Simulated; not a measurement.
# Single-point calculation, with input and output: NbW

NbW (Cmmm, 2 atoms in the cell), computed with DFT, PBE, plane waves, norm-conserving potentials, no spin polarisation.

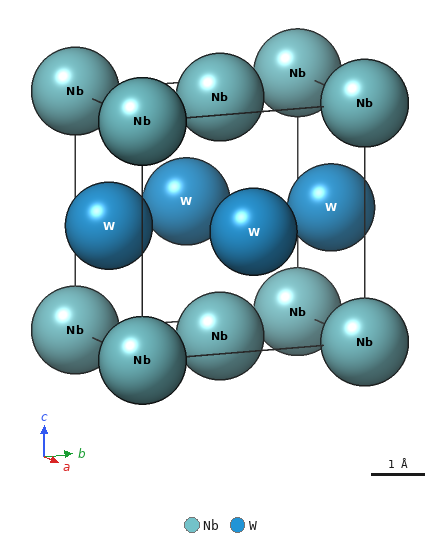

The input geometry (spheres-only view of the cell 2 times as large as that of the calculation, set on its symmetry axes, seen slightly off an axis). An atom can appear more than once, as a periodic image.

**Input**
```yaml
crystal:
  lattice:
    - [1.6142405447, -2.2811426078, 0.0]
    - [1.6142405447, 2.2811426078, 0.0]
    - [0.0, 0.0, 4.5987139482]
  atoms:
    - { symbol: Nb, position: [0.0, 0.0, 0.0] }
    - { symbol: W, position: [0.5, 0.5, 0.5] }
kpoints:
  mp_grid: { grid: [16, 16, 9] }
scf:
  occupations: { method: fermi_dirac, width: 0.05 }
  n_extra_bands: 32
hamiltonian:
  xc: pbe
  pseudopotentials: { kind: nc }
output:
  forces: true
  stress: true
  eigenvalues: true
```

Machine: 2 threads of AMD EPYC (Zen 5), 32 GiB of memory available, shared host.

Run as:
```bash
dft run input.yaml --threads 2 --pin off --max-ram 5120MiB --backend cpu --events-out ev --progress --plain --runs-dir out
```

**Log**
```
scf.n_extra_bands = 32 over 14 filled bands (N_el = 27.0): the run solves 46 bands
Engine: dft, x86_64-unknown-linux-gnu
Pseudopotentials: kind: nc
Pseudopotential: Nb, nc, valence charge 13, recommended cutoff 1115.666836 eV (normal), Nb.nc.paw
Pseudopotential: W, nc, valence charge 14, recommended cutoff 1006.821291 eV (normal), W.nc.paw (PseudoDojo's, or run here from an input of PseudoDojo's: the run reads no file of this project's for it)
Functional definition: PBE
  parameter kappa = 0.804
  parameter beta = 0.06672455060314922
  exchange = pbe_x(kappa = kappa, mu = beta*pi^2/3)
  correlation = pbe_c(beta = beta)
Crystal: 2 atoms, lattice volume = 33.868 Å³
Basis set: ecut = 1115.666836 eV, 2865 PW (Γ), exchange–correlation on 64×64×108 points (8 copies of the dense FFT grid, shifted against one another)
Bands: 46, of which v1, the nominal top of the filled ones, is band 14 counted from 1 (13 counted from 0)
Symmetry: 8 space group operations
Space group: Cmmm (ITA 65), of the structure as read, at distance tolerance 3.2e-5 Å
k-points: 365 of 2304
Non-local potential: Nb, projectors of the file, l = 0: 2, l = 1: 2, l = 2: 2, l = 3: 1
Non-local potential: W, projectors of the file, l = 0: 2, l = 1: 2, l = 2: 2, l = 3: 2
Initial density: superposition of atomic densities (chi_scale 0.1, normalization cell, long waves kept (reshape's long-wave potential 0.00 eV rms))
Initial wavefunctions: pseudopotential atomic-orbital guess
Functional: x = pbe(κ = 0.804, μ = 0.2195149727645171), c = pbe(β = 0.06672455060314922)
SCF iter   1: F=—  HF=-3871.917195 eV  |F-HF|=—  |Δ(HF+E_count)|=         —  Δρ=1.03e-1  dr2=9.32e0  ethr=3.10e-3  ⟨swp⟩=6.2  Hψ=88594  notcnv=0  defer=5938
preconditioner: auto → none  [metal: Δε(μ)=0.012 eV  Ē_g=25.484 eV  σ=0.050 eV  W_gap=0.06  n_scr=6 (ndim 8)  ℏωp=21.2 eV  f_vac=0.000  D(μ)=1.37/eV (n_scr^D=6)  sad-step TF]
SCF iter   2: F=—  HF=-3870.570132 eV  |F-HF|=—  |Δ(HF+E_count)|=    1.35e0  Δρ=4.25e-2  dr2=7.01e-1  ethr=3.10e-3  ⟨swp⟩=2.0  Hψ=21833  notcnv=0  defer=9654
SCF iter   3: F=—  HF=-3870.477327 eV  |F-HF|=—  |Δ(HF+E_count)|=   9.28e-2  Δρ=3.06e-2  dr2=9.90e-1  ethr=2.60e-3  ⟨swp⟩=2.6  Hψ=13657  notcnv=0  defer=9652
SCF iter   4: F=—  HF=-3870.356822 eV  |F-HF|=—  |Δ(HF+E_count)|=   1.21e-1  Δρ=6.30e-3  dr2=9.65e-3  ethr=2.60e-3  ⟨swp⟩=1.7  Hψ=15639  notcnv=0  defer=9636
SCF iter   5: F=—  HF=-3870.356270 eV  |F-HF|=—  |Δ(HF+E_count)|=   5.52e-4  Δρ=1.71e-3  dr2=1.57e-3  ethr=3.58e-5  ⟨swp⟩=2.2  Hψ=14157  notcnv=0  defer=9622
SCF iter   6: F=—  HF=-3870.356130 eV  |F-HF|=—  |Δ(HF+E_count)|=   1.40e-4  Δρ=4.67e-4  dr2=1.40e-4  ethr=5.82e-6  ⟨swp⟩=1.0  Hψ=7297  notcnv=0  defer=9622
SCF iter   7: F=—  HF=-3870.356122 eV  |F-HF|=—  |Δ(HF+E_count)|=   8.28e-6  Δρ=7.94e-5  dr2=2.75e-6  ethr=5.18e-7  ⟨swp⟩=1.2  Hψ=7317  notcnv=0  defer=9622
SCF iter   8: F=—  HF=-3870.356119 eV  |F-HF|=—  |Δ(HF+E_count)|=   2.99e-6  Δρ=2.20e-5  dr2=1.22e-7  ethr=1.02e-8  ⟨swp⟩=2.6  Hψ=12714  notcnv=0  defer=9622
SCF iter   9: F=-3870.356119 eV  HF=-3870.356119 eV  |F-HF|=8.46e-11  |Δ(HF+E_count)|=   1.55e-8  Δρ=2.79e-6  dr2=6.82e-10  ethr=3.70e-10  ⟨swp⟩=15.1  Hψ=141214  notcnv=0
SCF 1 converged in 9 iterations: F = -3870.356119 eV  dr2 = 6.82e-10
SCF converged after 9 iterations
Free energy (F): -3870.356119 eV
Harris-Foulkes:  -3870.356119 eV  (|F-HF|=8.46e-11)
Internal energy: -3870.346276 eV  (E = F + TS)
E sigma→0 (E₀):  -3870.351197 eV
Entropy (-TS):   -0.009843 eV (-4.921 meV/atom)
Fermi energy:    19.809643 eV
--- Per-component energies (eV) ---
  E_band       = -152.631008
  E_kinetic    = 1046.683396
  E_local      = -2031.606057  (includes V_loc(G=0)·N_el)
  E_nonlocal   = 553.729137
  E_hartree    = 425.345924
  E_xc         = -911.002082
  E_vxc        = -572.129092  (∫ρ·V_xc dr)
  E_ewald      = -2953.496594
  E_smearing   = -0.009843  (= −TS)
  E_closure    = 0.000000  (closes the sum)
  Σ components = -3870.356119   (vs F -3870.356119, Δ=0.00e0)
--- Forces (eV/Å), atoms counted from 1 ---
  atom   1  Nb     0.00000000     0.00000000     0.00000000
  atom   2  W      0.00000000     0.00000000     0.00000000
  max |Σ_I F_I| component: 0.00e0 eV/Å
--- Stress (GPa, compression-positive) ---
        0.063378       0.000000       0.000000
        0.000000       0.045205       0.000000
        0.000000       0.000000       0.025611
  P = ⅓ Tr σ = 0.0447 GPa (0.447 kbar)
--- Band table (eV; the first three rows and the last of 365) ---
  k-point 0: bands = ["-53.6829", "-34.3964", "-17.9630", "-17.5798", "-17.3848", "-10.4731", "-9.9434", "-9.7120", "12.2075", "15.3657", "17.4917", "19.6975", "19.7327", "19.7793", "21.5727", "22.5897", "22.7919", "23.1818", "23.8641", "26.3253", "31.6406", "31.6942", "34.3314", "34.4575", "34.4757", "36.7764", "41.4965", "45.7404", "45.9216", "45.9449", "46.7128", "48.5394", "48.5599", "48.7862", "49.4207", "50.0015", "50.6343", "54.1868", "56.1173", "56.1635", "56.4082", "57.7737", "58.5989", "61.5675", "62.3370", "62.3501"]
  k-point 1: bands = ["-53.6829", "-34.3967", "-17.9580", "-17.5795", "-17.3848", "-10.4845", "-9.9447", "-9.7120", "12.3332", "15.4050", "17.5384", "19.6551", "19.6757", "19.9086", "21.1797", "22.5408", "22.7867", "23.1500", "23.8157", "25.9698", "31.8957", "32.0115", "34.5861", "34.6523", "34.6876", "37.2905", "41.8120", "44.6407", "44.8819", "45.3888", "46.4830", "47.2126", "48.6672", "48.6714", "50.0983", "51.3958", "52.3892", "53.9289", "55.4697", "55.4826", "56.3713", "57.5742", "58.3347", "62.0207", "62.3413", "62.6090"]
  k-point 2: bands = ["-53.6828", "-34.3974", "-17.9453", "-17.5787", "-17.3848", "-10.5133", "-9.9479", "-9.7119", "12.6858", "15.4962", "17.6729", "19.4439", "19.5821", "20.2912", "20.3712", "22.3241", "22.7754", "23.0482", "23.6961", "25.0831", "32.4619", "32.9941", "34.8588", "35.3570", "35.4682", "38.6480", "42.7012", "42.8829", "43.1494", "44.1734", "45.0415", "45.8084", "48.1580", "48.8847", "52.5946", "52.7968", "53.1295", "53.7613", "54.4676", "55.2396", "55.6581", "56.2552", "60.0268", "62.2811", "62.8559", "63.4601"]
  k-point 364: bands = ["-53.5917", "-34.1239", "-18.2945", "-17.9548", "-17.7631", "-11.1084", "-10.5235", "-10.2821", "16.0264", "16.5858", "17.0013", "17.8827", "19.6357", "20.6442", "20.8720", "21.7001", "25.6602", "26.2612", "27.0819", "28.3942", "29.8825", "31.6221", "33.1291", "34.6082", "36.6705", "38.2830", "39.7261", "39.9707", "44.0852", "45.3398", "46.3378", "46.4212", "48.5033", "50.0964", "52.4111", "52.7100", "52.8892", "53.9674", "55.1644", "56.4040", "56.8951", "58.0527", "58.2426", "59.0145", "60.6195", "60.8623"]
```

**Summary**

- outcome: converged
- space group (tolerance 0.01 Å): Cmmm (65)
- electrons treated: 27
- free energy: −3870.3561 eV
- Fermi energy: 19.810 eV
- pressure: 0.04 GPa
- largest force (length of the vector): under 0.001 eV/Å
- wall time: 14 s (CPU time 27 s)
- peak memory: 1.3 GiB

Settings chosen away from the usual ones: scf.n_extra_bands = 32. Spin–orbit coupling is left out, which matters for W.
